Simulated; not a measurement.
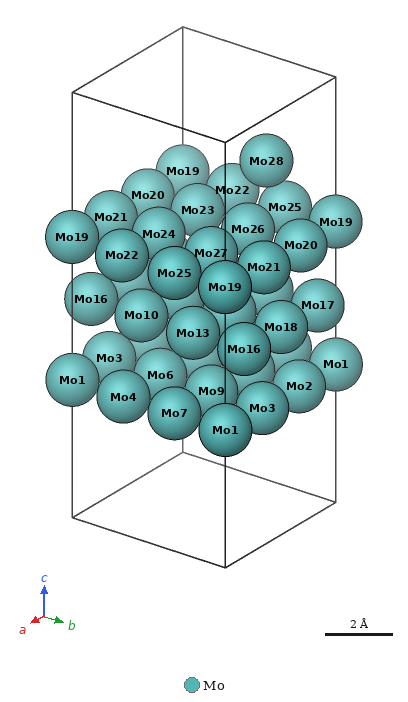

Figure 1. The structure as given in the input (spheres-only view of the cell of the calculation, with the vacuum cut short, seen slightly off an axis; atoms are numbered from 1 in the order of the input). An atom can appear more than once, as a periodic image.

## Molecular dynamics of Mo (part 1 of 3)

System: Mo (slab, 28 atoms in the cell).
Method: DFT PBE-D3(BJ), scalar-relativistic, plane waves, PAW, no spin polarisation.

The input holds or restrains some coordinates. It belongs to a series of runs on one base structure; here: dynamics from the start. Figures and captions count atoms from 1; the log counts them from 0 in places.

Log:
```
Warning: md: disabling space-group detection — thermal motion breaks the input geometry's symmetry, so no spatial operation reduces the k-mesh or symmetrises the density; time reversal is kept, so that k and −k are solved as one point where they differ and the mesh holds both, and exact exchange and, on two spinor components, a DFT+U term hold to it where the run has them: on two components no moment then forms, and a state that bears one, which a typed moment (crystal.atoms[].spin; refused beside efield: under a hybrid functional) reaches, can lie lower, under hf by electronvolts; crystal.symmetry.detect: false (a key that needs symmetry detection or time reversal refuses this as the deck is read) with time_reversal: false beside it drops time reversal too
band count auto-derived: 243 (N_el = 392.0; filled up to band 196; 236 by the electrons, moments and atoms)
Engine: dft, aarch64-unknown-linux-gnu
Pseudopotentials: kind: paw
Pseudopotential: Mo, paw, valence charge 14, recommended cutoff 420 eV (normal), Mo.paw
Functional definition: PBE
  parameter kappa = 0.804
  parameter beta = 0.06672455060314922
  exchange = pbe_x(kappa = kappa, mu = beta*pi^2/3)
  correlation = pbe_c(beta = beta)
Crystal: 28 atoms, lattice volume = 1039.060 Å³
Basis set: ecut = 420 eV, 20347 PW (Γ), exchange–correlation on 128×120×240 points (8 copies of the dense FFT grid, shifted against one another)
Bands: 243, of which v1, the nominal top of the filled ones, is band 196 counted from 1 (195 counted from 0)
Symmetry: 1 space group operations
k-points: 4
Non-local potential: Mo, projectors of the file, l = 0: 3, l = 1: 2, l = 2: 2, l = 3: 1
PAW form: soft (Blöchl's): semilocal exchange-correlation on the pseudo side does not see the compensation charge
PAW one-centre angular grid: Mo, 590 points (default); XC on 64 Gauss nodes
Initial density: superposition of atomic densities (neutral atoms: chi_scale 0, normalization atom), corrected by the library's trained network
Initial wavefunctions: pseudopotential atomic-orbital guess
Functional: x = pbe(κ = 0.804, μ = 0.2195149727645171), c = pbe(β = 0.06672455060314922)
SCF iter   1: F=—  HF=-138759.838014 eV  |F-HF|=—  |Δ(HF+E_count)|=         —  Δρ=7.03e-3  dr2=4.67e0  ethr=1.77e-3  ⟨swp⟩=9.0  Hψ=4697  notcnv=0
preconditioner: auto → LDOS  [metal: Δε(μ)=0.048 eV  Ē_g=3.883 eV  σ=0.150 eV  W_gap=0.08  n_scr=206 (ndim 8)  ℏωp=14.9 eV  f_vac=0.480  D(μ)=26.56/eV (n_scr^D=172)  β→1.0]
SCF iter   2: F=—  HF=-138759.732707 eV  |F-HF|=—  |Δ(HF+E_count)|=   1.05e-1  Δρ=2.98e-3  dr2=2.92e-1  ethr=1.19e-3  ⟨swp⟩=1.0  Hψ=1120  notcnv=0
SCF iter   3: F=—  HF=-138759.714821 eV  |F-HF|=—  |Δ(HF+E_count)|=   1.79e-2  Δρ=1.17e-3  dr2=4.64e-2  ethr=7.45e-5  ⟨swp⟩=2.0  Hψ=1290  notcnv=0
SCF iter   4: F=—  HF=-138759.711673 eV  |F-HF|=—  |Δ(HF+E_count)|=   3.15e-3  Δρ=3.23e-4  dr2=2.43e-3  ethr=1.18e-5  ⟨swp⟩=2.0  Hψ=1339  notcnv=0
SCF iter   5: F=—  HF=-138759.711503 eV  |F-HF|=—  |Δ(HF+E_count)|=   1.70e-4  Δρ=7.36e-5  dr2=7.63e-5  ethr=6.19e-7  ⟨swp⟩=3.0  Hψ=1682  notcnv=0
SCF iter   6: F=—  HF=-138759.711520 eV  |F-HF|=—  |Δ(HF+E_count)|=   1.68e-5  Δρ=3.25e-5  dr2=2.06e-5  ethr=1.95e-8  ⟨swp⟩=3.2  Hψ=1435  notcnv=0
SCF iter   7: F=—  HF=-138759.712537 eV  |F-HF|=—  |Δ(HF+E_count)|=   1.02e-3  Δρ=1.01e-5  dr2=3.30e-6  ethr=5.25e-9  ⟨swp⟩=2.0  Hψ=1361  notcnv=0
SCF iter   8: F=—  HF=-138759.712538 eV  |F-HF|=—  |Δ(HF+E_count)|=   5.19e-7  Δρ=4.17e-6  dr2=4.16e-7  ethr=8.41e-10  ⟨swp⟩=2.8  Hψ=1478  notcnv=0
SCF iter   9: F=—  HF=-138759.712538 eV  |F-HF|=—  |Δ(HF+E_count)|=   1.34e-7  Δρ=1.21e-6  dr2=3.37e-8  ethr=1.06e-10  ⟨swp⟩=3.8  Hψ=1904  notcnv=0
SCF iter  10: F=-138759.712538 eV  HF=-138759.712538 eV  |F-HF|=5.82e-10  |Δ(HF+E_count)|=   1.43e-8  Δρ=4.80e-7  dr2=5.40e-9  ethr=7.14e-12  ⟨swp⟩=5.2  Hψ=2938  notcnv=0
SCF 1 converged in 10 iterations: F = -138759.712538 eV  dr2 = 5.40e-9
  greatest PAW one-centre occupation: 0.999 electrons in one spin orbital (limit 2), on the Mo atom at site 27 (counted from 0), in its partial waves of l = 0
md step     0: t =     0.00 fs  T =   700.0 K  F+E_penalty+E_count = -138759.71253809 eV  E_kin = 1.719158 eV  conserved = -138757.99338010 eV  (10 SCF iters)
Initial density: handed on by an earlier stage of this run
Initial wavefunctions: those handed on with the density
iter 1 solved again at ethr=9.29e-6 eV; its pass at ethr=3.10e-3 eV (dr2=3.64e-2 eV) is discarded
SCF iter   1: F=—  HF=-138759.694904 eV  |F-HF|=—  |Δ(HF+E_count)|=         —  Δρ=1.46e-3  dr2=3.06e-2  ethr=9.29e-6  ⟨swp⟩=2.8  Hψ=5300  notcnv=0
preconditioner: auto → LDOS  [metal: Δε(μ)=0.051 eV  Ē_g=3.871 eV  σ=0.150 eV  W_gap=0.09  n_scr=206 (ndim 8)  ℏωp=14.9 eV  f_vac=0.479  D(μ)=26.82/eV (n_scr^D=172)  β→1.0]
SCF iter   2: F=—  HF=-138759.693327 eV  |F-HF|=—  |Δ(HF+E_count)|=   1.58e-3  Δρ=5.79e-4  dr2=9.16e-3  ethr=7.81e-6  ⟨swp⟩=2.0  Hψ=1317  notcnv=0
SCF iter   3: F=—  HF=-138759.692506 eV  |F-HF|=—  |Δ(HF+E_count)|=   8.20e-4  Δρ=2.01e-4  dr2=1.24e-3  ethr=2.34e-6  ⟨swp⟩=2.0  Hψ=1315  notcnv=0
SCF iter   4: F=—  HF=-138759.692365 eV  |F-HF|=—  |Δ(HF+E_count)|=   1.42e-4  Δρ=4.76e-5  dr2=3.80e-5  ethr=3.15e-7  ⟨swp⟩=2.0  Hψ=1293  notcnv=0
SCF iter   5: F=—  HF=-138759.692379 eV  |F-HF|=—  |Δ(HF+E_count)|=   1.46e-5  Δρ=2.09e-5  dr2=4.23e-6  ethr=9.70e-9  ⟨swp⟩=2.5  Hψ=1893  notcnv=0
SCF iter   6: F=—  HF=-138759.693374 eV  |F-HF|=—  |Δ(HF+E_count)|=   9.95e-4  Δρ=8.51e-6  dr2=1.45e-6  ethr=1.08e-9  ⟨swp⟩=2.2  Hψ=1470  notcnv=0
SCF iter   7: F=—  HF=-138759.693374 eV  |F-HF|=—  |Δ(HF+E_count)|=   3.05e-8  Δρ=2.73e-6  dr2=1.08e-7  ethr=3.70e-10  ⟨swp⟩=2.2  Hψ=1418  notcnv=0
SCF iter   8: F=-138759.693374 eV  HF=-138759.693374 eV  |F-HF|=8.18e-9  |Δ(HF+E_count)|=   2.93e-8  Δρ=1.31e-6  dr2=2.52e-8  ethr=7.14e-12  ⟨swp⟩=5.0  Hψ=3612  notcnv=0
SCF 2 converged in 8 iterations: F = -138759.693374 eV  dr2 = 2.52e-8
md step     1: t =     3.00 fs  T =   692.2 K  F+E_penalty+E_count = -138759.69337402 eV  E_kin = 1.700077 eV  conserved = -138757.99330151 eV  (8 SCF iters, 11 dispersion substeps)
[... from here on the SCF iterations and repeated set-up lines of each step are left out, up to the last step ...]
md step     2: t =     6.00 fs  T =   669.6 K  F+E_penalty+E_count = -138759.63764962 eV  E_kin = 1.644597 eV  conserved = -138757.99310181 eV  (8 SCF iters, 11 dispersion substeps)
md step     3: t =     9.00 fs  T =   633.5 K  F+E_penalty+E_count = -138759.54844115 eV  E_kin = 1.555868 eV  conserved = -138757.99279675 eV  (8 SCF iters, 11 dispersion substeps)
md step     4: t =    12.00 fs  T =   585.8 K  F+E_penalty+E_count = -138759.43050214 eV  E_kin = 1.438744 eV  conserved = -138757.99240561 eV  (8 SCF iters, 11 dispersion substeps)
md step     5: t =    15.00 fs  T =   529.1 K  F+E_penalty+E_count = -138759.28995320 eV  E_kin = 1.299441 eV  conserved = -138757.99195095 eV  (4 SCF iters, 11 dispersion substeps)
md step     6: t =    18.00 fs  T =   466.3 K  F+E_penalty+E_count = -138759.13390958 eV  E_kin = 1.145137 eV  conserved = -138757.99145847 eV  (3 SCF iters, 11 dispersion substeps)
md step     7: t =    21.00 fs  T =   400.5 K  F+E_penalty+E_count = -138758.97006621 eV  E_kin = 0.983525 eV  conserved = -138757.99095554 eV  (3 SCF iters, 11 dispersion substeps)
md step     8: t =    24.00 fs  T =   334.9 K  F+E_penalty+E_count = -138758.80626261 eV  E_kin = 0.822375 eV  conserved = -138757.99047029 eV  (3 SCF iters, 11 dispersion substeps)
md step     9: t =    27.00 fs  T =   272.4 K  F+E_penalty+E_count = -138758.65005023 eV  E_kin = 0.669103 eV  conserved = -138757.99002902 eV  (3 SCF iters, 11 dispersion substeps)
md step    10: t =    30.00 fs  T =   216.0 K  F+E_penalty+E_count = -138758.50828964 eV  E_kin = 0.530400 eV  conserved = -138757.98965476 eV  (7 SCF iters, 11 dispersion substeps)
md step    11: t =    33.00 fs  T =   167.7 K  F+E_penalty+E_count = -138758.38680270 eV  E_kin = 0.411912 eV  conserved = -138757.98936584 eV  (4 SCF iters, 11 dispersion substeps)
md step    12: t =    36.00 fs  T =   129.5 K  F+E_penalty+E_count = -138758.29010156 eV  E_kin = 0.318020 eV  conserved = -138757.98917415 eV  (4 SCF iters, 11 dispersion substeps)
md step    13: t =    39.00 fs  T =   102.5 K  F+E_penalty+E_count = -138758.22120944 eV  E_kin = 0.251699 eV  conserved = -138757.98908478 eV  (3 SCF iters, 11 dispersion substeps)
md step    14: t =    42.00 fs  T =    87.3 K  F+E_penalty+E_count = -138758.18158159 eV  E_kin = 0.214472 eV  conserved = -138757.98909616 eV  (3 SCF iters, 11 dispersion substeps)
md step    15: t =    45.00 fs  T =    84.1 K  F+E_penalty+E_count = -138758.17112414 eV  E_kin = 0.206444 eV  conserved = -138757.98920028 eV  (3 SCF iters, 11 dispersion substeps)
md step    16: t =    48.00 fs  T =    92.2 K  F+E_penalty+E_count = -138758.18830238 eV  E_kin = 0.226413 eV  conserved = -138757.98938405 eV  (3 SCF iters, 11 dispersion substeps)
md step    17: t =    51.00 fs  T =   110.8 K  F+E_penalty+E_count = -138758.23032297 eV  E_kin = 0.272026 eV  conserved = -138757.98963053 eV  (3 SCF iters, 11 dispersion substeps)
md step    18: t =    54.00 fs  T =   138.4 K  F+E_penalty+E_count = -138758.29337010 eV  E_kin = 0.339977 eV  conserved = -138757.98992057 eV  (3 SCF iters, 11 dispersion substeps)
md step    19: t =    57.00 fs  T =   173.5 K  F+E_penalty+E_count = -138758.37287427 eV  E_kin = 0.426224 eV  conserved = -138757.99023475 eV  (3 SCF iters, 11 dispersion substeps)
md step    20: t =    60.00 fs  T =   214.3 K  F+E_penalty+E_count = -138758.46379434 eV  E_kin = 0.526204 eV  conserved = -138757.99055357 eV  (7 SCF iters, 11 dispersion substeps)
md step    21: t =    63.00 fs  T =   258.6 K  F+E_penalty+E_count = -138758.56089642 eV  E_kin = 0.635059 eV  conserved = -138757.99085974 eV  (4 SCF iters, 11 dispersion substeps)
md step    22: t =    66.00 fs  T =   304.5 K  F+E_penalty+E_count = -138758.65901633 eV  E_kin = 0.747839 eV  conserved = -138757.99113837 eV  (3 SCF iters, 11 dispersion substeps)
md step    23: t =    69.00 fs  T =   350.1 K  F+E_penalty+E_count = -138758.75329866 eV  E_kin = 0.859713 eV  conserved = -138757.99137651 eV  (3 SCF iters, 11 dispersion substeps)
md step    24: t =    72.00 fs  T =   393.4 K  F+E_penalty+E_count = -138758.83940581 eV  E_kin = 0.966165 eV  conserved = -138757.99156396 eV  (3 SCF iters, 11 dispersion substeps)
md step    25: t =    75.00 fs  T =   432.9 K  F+E_penalty+E_count = -138758.91369389 eV  E_kin = 1.063180 eV  conserved = -138757.99169392 eV  (3 SCF iters, 11 dispersion substeps)
md step    26: t =    78.00 fs  T =   467.2 K  F+E_penalty+E_count = -138758.97335156 eV  E_kin = 1.147423 eV  conserved = -138757.99176332 eV  (3 SCF iters, 11 dispersion substeps)
md step    27: t =    81.00 fs  T =   495.3 K  F+E_penalty+E_count = -138759.01649746 eV  E_kin = 1.216390 eV  conserved = -138757.99177076 eV  (3 SCF iters, 11 dispersion substeps)
md step    28: t =    84.00 fs  T =   516.5 K  F+E_penalty+E_count = -138759.04223203 eV  E_kin = 1.268526 eV  conserved = -138757.99171721 eV  (3 SCF iters, 11 dispersion substeps)
md step    29: t =    87.00 fs  T =   530.7 K  F+E_penalty+E_count = -138759.05064094 eV  E_kin = 1.303283 eV  conserved = -138757.99160724 eV  (3 SCF iters, 11 dispersion substeps)
md step    30: t =    90.00 fs  T =   537.9 K  F+E_penalty+E_count = -138759.04274963 eV  E_kin = 1.321136 eV  conserved = -138757.99144812 eV  (8 SCF iters, 11 dispersion substeps)
md step    31: t =    93.00 fs  T =   538.9 K  F+E_penalty+E_count = -138759.02042893 eV  E_kin = 1.323516 eV  conserved = -138757.99124927 eV  (4 SCF iters, 11 dispersion substeps)
md step    32: t =    96.00 fs  T =   534.5 K  F+E_penalty+E_count = -138758.98625319 eV  E_kin = 1.312691 eV  conserved = -138757.99102286 eV  (4 SCF iters, 11 dispersion substeps)
md step    33: t =    99.00 fs  T =   525.9 K  F+E_penalty+E_count = -138758.94331266 eV  E_kin = 1.291577 eV  conserved = -138757.99078332 eV  (3 SCF iters, 11 dispersion substeps)
md step    34: t =   102.00 fs  T =   514.5 K  F+E_penalty+E_count = -138758.89498471 eV  E_kin = 1.263496 eV  conserved = -138757.99054506 eV  (3 SCF iters, 11 dispersion substeps)
md step    35: t =   105.00 fs  T =   501.6 K  F+E_penalty+E_count = -138758.84467530 eV  E_kin = 1.231897 eV  conserved = -138757.99032426 eV  (3 SCF iters, 11 dispersion substeps)
md step    36: t =   108.00 fs  T =   488.6 K  F+E_penalty+E_count = -138758.79555163 eV  E_kin = 1.200060 eV  conserved = -138757.99013696 eV  (3 SCF iters, 11 dispersion substeps)
md step    37: t =   111.00 fs  T =   476.7 K  F+E_penalty+E_count = -138758.75029400 eV  E_kin = 1.170828 eV  conserved = -138757.98999502 eV  (3 SCF iters, 11 dispersion substeps)
md step    38: t =   114.00 fs  T =   466.8 K  F+E_penalty+E_count = -138758.71089812 eV  E_kin = 1.146388 eV  conserved = -138757.98990568 eV  (3 SCF iters, 11 dispersion substeps)
md step    39: t =   117.00 fs  T =   459.3 K  F+E_penalty+E_count = -138758.67855308 eV  E_kin = 1.128130 eV  conserved = -138757.98987023 eV  (3 SCF iters, 11 dispersion substeps)
md step    40: t =   120.00 fs  T =   454.7 K  F+E_penalty+E_count = -138758.65360660 eV  E_kin = 1.116600 eV  conserved = -138757.98988428 eV  (8 SCF iters, 11 dispersion substeps)
md step    41: t =   123.00 fs  T =   452.6 K  F+E_penalty+E_count = -138758.63561576 eV  E_kin = 1.111537 eV  conserved = -138757.98993945 eV  (4 SCF iters, 11 dispersion substeps)
md step    42: t =   126.00 fs  T =   452.8 K  F+E_penalty+E_count = -138758.62346765 eV  E_kin = 1.111989 eV  conserved = -138757.99002474 eV  (4 SCF iters, 11 dispersion substeps)
md step    43: t =   129.00 fs  T =   454.6 K  F+E_penalty+E_count = -138758.61554802 eV  E_kin = 1.116477 eV  conserved = -138757.99012816 eV  (3 SCF iters, 11 dispersion substeps)
md step    44: t =   132.00 fs  T =   457.3 K  F+E_penalty+E_count = -138758.60993366 eV  E_kin = 1.123183 eV  conserved = -138757.99023718 eV  (3 SCF iters, 11 dispersion substeps)
md step    45: t =   135.00 fs  T =   460.2 K  F+E_penalty+E_count = -138758.60458740 eV  E_kin = 1.130148 eV  conserved = -138757.99034026 eV  (3 SCF iters, 11 dispersion substeps)
md step    46: t =   138.00 fs  T =   462.3 K  F+E_penalty+E_count = -138758.59753960 eV  E_kin = 1.135452 eV  conserved = -138757.99042787 eV  (3 SCF iters, 11 dispersion substeps)
md step    47: t =   141.00 fs  T =   463.1 K  F+E_penalty+E_count = -138758.58704570 eV  E_kin = 1.137378 eV  conserved = -138757.99049305 eV  (3 SCF iters, 11 dispersion substeps)
md step    48: t =   144.00 fs  T =   462.0 K  F+E_penalty+E_count = -138758.57171498 eV  E_kin = 1.134539 eV  conserved = -138757.99053121 eV  (3 SCF iters, 11 dispersion substeps)
```

Cost: the PBE-D3(BJ) dynamics run behind this (28 atoms in its input) took 22 min of wall time on 4 threads of Arm Neoverse V1, with a peak memory of 4.6 GiB. Launch command: `dft run input.yaml --threads 4 --pin off --max-ram 10240MiB --backend cpu --events-out ev --progress --plain --runs-dir out`. The host was shared, so the time is rough. The program was a development build.
